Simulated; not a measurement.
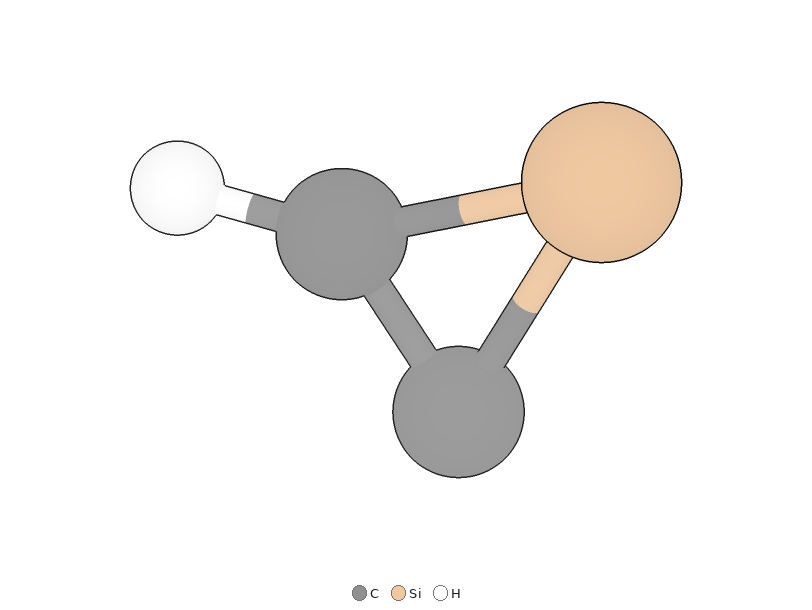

Charge −1, singlet. Computed geometry: PBE0-D4/def2-TZVPD optimisation. No frequency run is at hand to confirm it as a minimum. Properties computed with RHF-CCSD(T), frozen core/def2-TZVPPD.

Q: Estimate the T1 diagnostic.

A: 0.018.

The CCSD(T)/def2-TZVPPD run behind this (4 atoms in its input) took 9 s of wall time on 2 threads of Intel Xeon Platinum 8259CL. The host was shared, so the time is rough. The program was a development build.
